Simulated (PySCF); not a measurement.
# C₆H₁₁B: runs on many settings, part 2 of 2

PySCF 2.14.0. Atoms count from 0. Earlier steps stand in the parts before.

## 5. Shielding tensors: wB97X/pcSseg-1

The job: settings as JSON, then the geometry in Å.

```
{"job": {"kind": "nmr", "xc": "wB97X", "basis": "pcSseg-1", "pop": false}, "charge": 0, "multiplicity": 1}
B      2.504304     1.076106    -0.579782
C      1.554543     0.197400     0.241573
C      1.301457    -1.257256    -0.133298
C      0.232297    -0.265884    -0.386669
C     -0.998406    -0.237038     0.452419
C     -2.333752    -0.511367    -0.178251
C     -1.993787     0.873896     0.277042
H      2.657227     0.860018    -1.720383
H      3.068296     1.970594    -0.079332
H      1.464134     0.385301     1.306888
H      1.174066    -1.956087     0.680536
H      1.845269    -1.659294    -0.974398
H      0.066419     0.031394    -1.415061
H     -0.850324    -0.605186     1.461134
H     -2.361972    -0.704876    -1.239701
H     -3.060687    -1.076371     0.384914
H     -2.489342     1.264387     1.152629
H     -1.788502     1.620581    -0.475245
```

Level: GIAO wB97X/pcSseg-1 NMR shielding, non-relativistic, gas phase.

Standard output:

```text
coarse grid: 14424 points
cycle   1  E = -259.8642417057  dE =  1.463e+00  |g| = 2.560e-01  |ddm| = 3.590e+00
cycle   2  E = -259.8866194704  dE = -2.238e-02  |g| = 9.402e-02  |ddm| = 3.780e-01
cycle   3  E = -259.8886312075  dE = -2.012e-03  |g| = 4.976e-02  |ddm| = 1.220e-01
cycle   4  E = -259.8892703554  dE = -6.391e-04  |g| = 6.437e-03  |ddm| = 4.803e-02
cycle   5  E = -259.8892841173  dE = -1.376e-05  |g| = 2.596e-03  |ddm| = 1.190e-02
cycle   6  E = -259.8892867472  dE = -2.630e-06  |g| = 8.291e-04  |ddm| = 3.578e-03
final grid: 137552 points
cycle   7  E = -259.9346974006  dE = -2.012e-04  |g| = 4.364e-03  |ddm| = 4.901e-02
cycle   8  E = -259.9347025408  dE = -5.140e-06  |g| = 2.337e-03  |ddm| = 9.209e-03
cycle   9  E = -259.9347037673  dE = -1.227e-06  |g| = 6.895e-04  |ddm| = 2.223e-03
cycle  10  E = -259.9347039622  dE = -1.948e-07  |g| = 1.698e-04  |ddm| = 1.267e-03
cycle  11  E = -259.9347039745  dE = -1.232e-08  |g| = 7.043e-05  |ddm| = 2.848e-04
cycle  12  E = -259.9347039774  dE = -2.940e-09  |g| = 1.851e-05  |ddm| = 1.456e-04
cycle  13  E = -259.9347039777  dE = -2.821e-10  |g| = 5.450e-06  |ddm| = 4.723e-05
converged SCF energy = -259.9347039777

GIAO shielding tensors (ppm)
atom      isotropic    diamagn.    paramagn.     s11        s22        s33       span
  0 B       21.530     192.120    -170.590    -54.698     -7.494    126.781    181.479
  1 C      165.721     255.562     -89.842    104.513    181.431    211.218    106.704
  2 C      169.077     253.919     -84.841    148.319    166.820    192.094     43.775
  3 C      158.908     246.757     -87.848    130.522    148.967    197.236     66.714
  4 C      171.866     244.838     -72.972    144.612    149.312    221.675     77.063
  5 C      182.345     254.477     -72.132    154.434    178.695    213.904     59.470
  6 C      183.188     252.603     -69.415    153.838    179.371    216.356     62.518
  7 H       25.304      30.411      -5.107     16.950     28.070     30.892     13.941
  8 H       24.307      29.805      -5.497     17.860     26.995     28.067     10.207
  9 H       30.802      33.646      -2.844     25.306     29.067     38.033     12.727
 10 H       30.630      32.181      -1.551     25.663     27.909     38.318     12.655
 11 H       30.573      31.747      -1.174     24.701     26.384     40.634     15.933
 12 H       31.346      33.541      -2.195     23.930     30.871     39.237     15.307
 13 H       31.751      32.374      -0.623     24.349     30.491     40.413     16.064
 14 H       31.465      31.854      -0.389     25.883     28.648     39.864     13.981
 15 H       31.194      30.492       0.702     25.436     26.417     41.729     16.292
 16 H       31.285      30.692       0.593     25.637     26.382     41.836     16.198
 17 H       31.680      32.032      -0.352     26.266     28.901     39.873     13.606
```

Run time: 31 s. Hardware: 1 thread of Intel Xeon at 2.60GHz, shared host; peak memory 0.88 GiB.

In short: δ C3 30.7, C1 23.9, C2 20.5, C4 17.8, H7 7.00, H11 1.24 ppm (means over like atoms).

## 6. TDDFT and polarisability: BP86/def2-SVPD

The job, as its differences from that of step 5:

```diff
@@ -1,2 +1,2 @@
-{"job": {"kind": "nmr", "xc": "wB97X", "basis": "pcSseg-1", "pop": false}, "charge": 0, "multiplicity": 1}
+{"job": {"kind": "uv", "xc": "BP86", "basis": "def2-SVPD", "nstates": 12, "ntriplets": 5, "tda": true}, "charge": 0, "multiplicity": 1}
 B      2.504304     1.076106    -0.579782
```

With the program's defaults for keys left out, this is: TDA BP86/def2-SVPD, vertical, gas phase, core orbitals frozen in the response.

Standard output:

```text
coarse grid: 14424 points
cycle   1  E = -259.6988353496  dE =  5.992e-01  |g| = 5.236e-01  |ddm| = 7.964e+00
cycle   2  E = -259.6033244214  dE =  9.551e-02  |g| = 8.023e-01  |ddm| = 2.427e+00
cycle   3  E = -259.7809152659  dE = -1.776e-01  |g| = 1.011e-01  |ddm| = 1.518e+00
cycle   4  E = -259.7834755514  dE = -2.560e-03  |g| = 4.881e-02  |ddm| = 3.938e-01
cycle   5  E = -259.7840945380  dE = -6.190e-04  |g| = 1.251e-02  |ddm| = 1.229e-01
cycle   6  E = -259.7841320271  dE = -3.749e-05  |g| = 3.374e-03  |ddm| = 3.597e-02
cycle   7  E = -259.7841342908  dE = -2.264e-06  |g| = 7.476e-04  |ddm| = 1.041e-02
final grid: 137552 points
cycle   8  E = -259.8393835518  dE = -8.209e-05  |g| = 6.320e-03  |ddm| = 3.266e-01
cycle   9  E = -259.8393699254  dE =  1.363e-05  |g| = 9.372e-03  |ddm| = 3.025e-02
cycle  10  E = -259.8393941484  dE = -2.422e-05  |g| = 1.142e-03  |ddm| = 1.744e-02
cycle  11  E = -259.8393944689  dE = -3.205e-07  |g| = 3.506e-04  |ddm| = 3.473e-03
cycle  12  E = -259.8393945344  dE = -6.554e-08  |g| = 1.102e-04  |ddm| = 9.271e-04
cycle  13  E = -259.8393945375  dE = -3.057e-09  |g| = 1.954e-05  |ddm| = 2.978e-04
cycle  14  E = -259.8393945376  dE = -1.078e-10  |g| = 5.884e-06  |ddm| = 7.846e-05
converged SCF energy = -259.8393945376

Static polarisability (au): isotropic 86.840, principal 72.454 80.884 107.184

Singlet excitations
state   eV       nm        f      main configurations
  1   4.4811    276.7   0.05147   H->L 0.94
  2   5.2383    236.7   0.08111   H-1->L 0.81, H-2->L 0.11
  3   5.7044    217.3   0.00948   H-2->L 0.75, H-3->L 0.19
  4   5.8972    210.2   0.04496   H-3->L 0.70, H-4->L 0.13, H-2->L 0.11
  5   6.5027    190.7   0.08368   H-4->L 0.75
  6   6.6188    187.3   0.01140   H-5->L 0.95
  7   6.7282    184.3   0.02518   H-6->L 0.72, H->L+1 0.17
  8   6.7510    183.7   0.01451   H->L+1 0.81, H-6->L 0.11
  9   6.8371    181.3   0.00853   H->L+2 0.99
 10   6.9957    177.2   0.02411   H-7->L 0.85
 11   7.0998    174.6   0.00343   H->L+3 0.97
 12   7.2390    171.3   0.06274   H->L+4 0.99

Triplet excitations (Tamm-Dancoff, eV): 4.0281 4.7441 5.2618 5.3671 5.9506
```

Run time: 51 s. Hardware: 1 thread of Intel Xeon at 2.60GHz, shared host; peak memory 0.82 GiB.

Frontier orbitals and where they lie:

| orbital | eV | atoms |
| --- | --- | --- |
| HOMO−3 | -7.79 | B0 29 %, C1 28 %, H7 17 % |
| HOMO−2 | -7.63 | C6 20 %, C5 14 %, B0 14 % |
| HOMO−1 | -7.09 | C5 18 %, C1 16 %, C2 14 % |
| HOMO | -6.33 | C4 17 %, C3 16 %, C1 13 % |
| LUMO | -2.10 | B0 52 %, C1 12 %, H8 10 % |
| LUMO+1 | 0.39 | H13 18 %, H9 12 %, C4 11 % |
| LUMO+2 | 0.50 | B0 18 %, C5 12 %, C6 11 % |

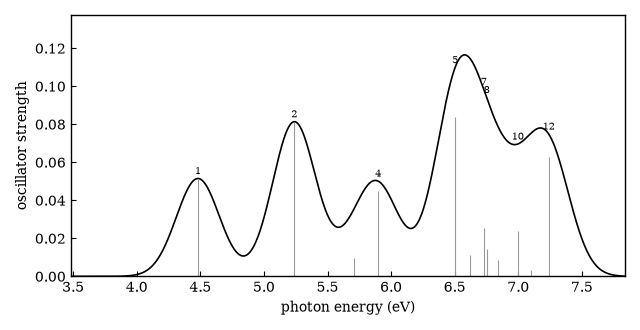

Absorption spectrum from the 12 singlet states computed; above the last one it falls off for lack of states. Lines are broadened to a width of 0.40 eV (Gaussian).

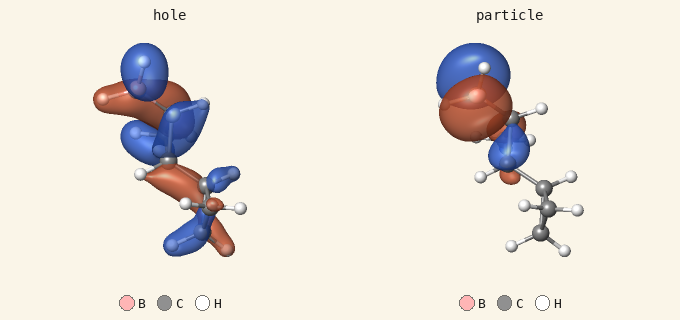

Leading natural transition orbitals of singlet state 5: the electron leaves the hole (left) for the particle orbital (right).

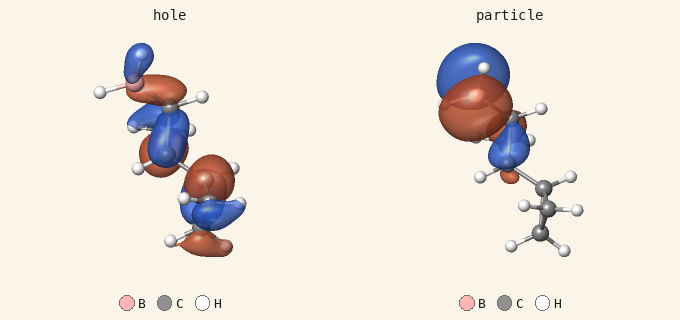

Leading natural transition orbitals of singlet state 1: the electron leaves the hole (left) for the particle orbital (right).

Ground-state properties from the same run:

| property | computed |
| --- | --- |
| dipole moment (D) | 1.55 |
| polarisability (Å³) | 12.87 |
| HOMO–LUMO gap (eV) | 4.23 |
| −ε(HOMO) (eV) | 6.33 |

Orbitals, density, ELF and potential are computed afterwards from the orbital file.

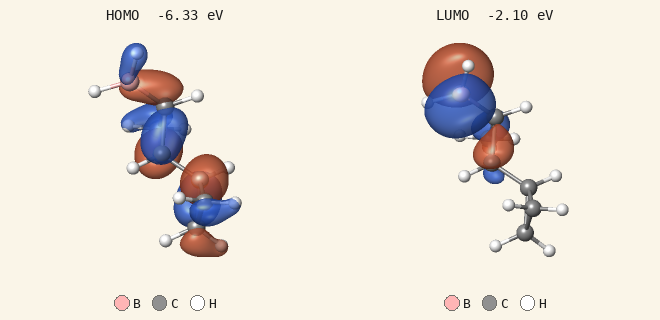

Frontier orbitals at BP86/def2-SVPD; each surface holds 70 % of the orbital's density, blue and red mark the sign.

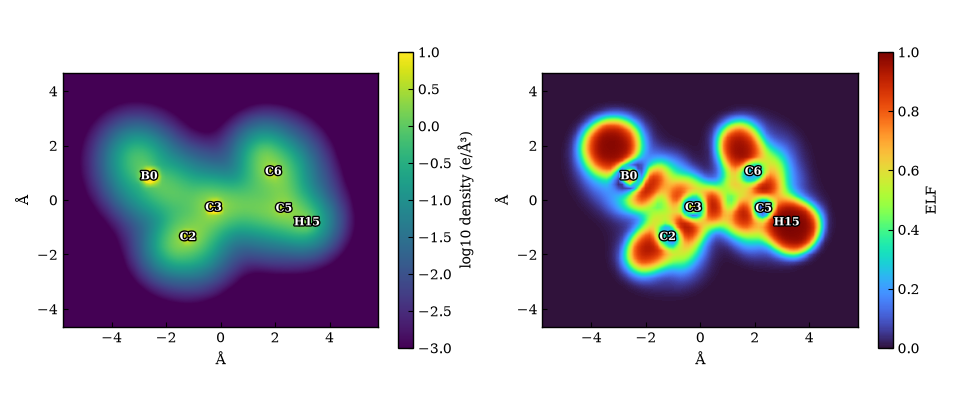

Density (left) and ELF (right) in a plane through or near 6 of the atoms.

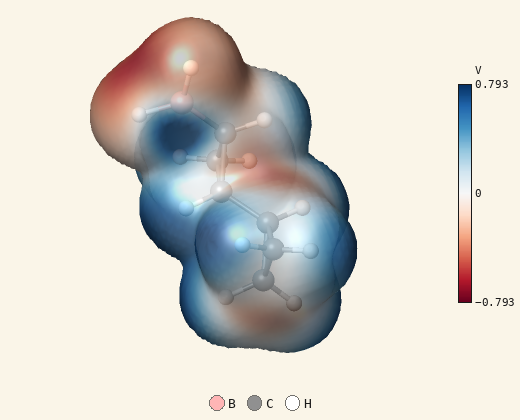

The potential that a unit positive charge feels on the 0.002 e/bohr³ surface, from -0.51 to 0.79 V.

## 7. Side by side: NMR shifts

Isotropic shieldings (ppm) of some atoms, chosen among heavy atoms and hydrogens apart, with basis size and wall time:

| run | C3 | C1 | C5 | C6 | H9 | H12 | B0 | functions | time |
| --- | --- | --- | --- | --- | --- | --- | --- | --- | --- |
| revPBE/aug-cc-pVDZ in water | 155.5 | 162.0 | 185.4 | 187.0 | 30.19 | 30.61 | 31.5 | 260 | 44 s |
| OLYP/cc-pVDZ | 157.3 | 165.0 | 184.9 | 186.0 | 30.28 | 30.91 | 37.9 | 153 | 19 s |
| wB97X/pcSseg-1 | 158.9 | 165.7 | 182.3 | 183.2 | 30.80 | 31.35 | 21.5 | 174 | 31 s |

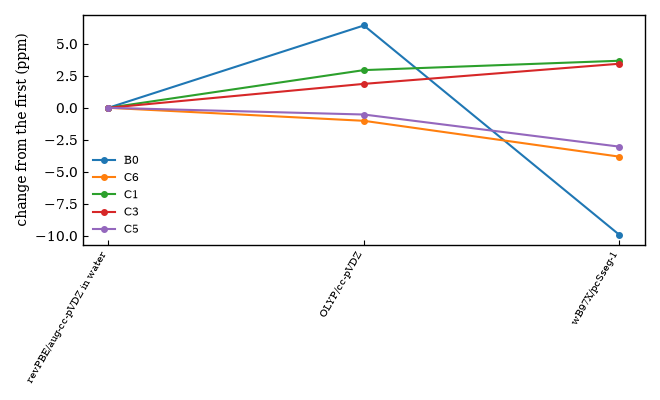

How five of the tabulated atoms move from run to run.

## 8. Results

What follows sums up all 2 parts.

| quantity | value |
| --- | --- |
| shieldings of C, H (revPBE/aug-cc-pVDZ, water, a mean where the table joins atoms) | C3 155.5, C1 162.0, C2 168.9, C4 172.9, C5 185.4, C6 187.0, H7 24.5, H9 30.2 ppm and more |
| largest coupling of the table (KT3/IGLO-II) | 1J(C,H) C2–H10, 170.9 Hz |
| lowest singlet (BP86/def2-SVPD) | 4.48 eV (277 nm), f = 0.051 |
| brightest single state of those computed | state 5, 6.50 eV, f = 0.084 |
| lowest triplet | 4.03 eV |
| potential on the surface of density 0.002 e/bohr³, 1st and 99th percentile | -0.51 V and 0.79 V |
| range of the shielding of B0 | 21.5 to 37.9 ppm |

In words: Single values in the summary come from the first sound run of each kind (revPBE/aug-cc-pVDZ; KT3/IGLO-II; BP86/def2-SVPD), which need not be the best level. At revPBE/aug-cc-pVDZ: The largest span, 173 ppm, is at B0, where the paramagnetic term is -205 ppm. Of the pairs tabulated at KT3/IGLO-II, C2–H10 couples most strongly (170.9 Hz; Fermi contact 169.7 Hz). Couplings across rotatable bonds belong to this one conformer; where others are populated, the observed values are averages. The first singlet state (HOMO→LUMO 0.94) lies at 4.48 eV and is bright; of the 12 states computed, the strongest absorption comes from state 5 at 6.50 eV (the last state computed absorbs too, and its partners may lie past the list). The lowest triplet lies 0.45 eV below the lowest singlet. At BP86/def2-SVPD, states above −ε(HOMO) (6.33 eV) lie where TDDFT describes them poorly and they hang on the basis; the brightest is among them. The lowest singlet moves an electron between orbitals on different atoms, a charge-transfer state, which BP86 without long-range exact exchange places too low; its energy and rank are unsure. By nearest atom (BP86/def2-SVPD), the HOMO sits on C3, C4 about 16 % each; C1, C2, C6 about 11 % each and the LUMO on B0 50 %; H7, H8 about 14 % each. In ppm, B0 moves most: its shielding spreads over 16.4 ppm, from 21.5 (wB97X/pcSseg-1) to 37.9 (OLYP/cc-pVDZ).
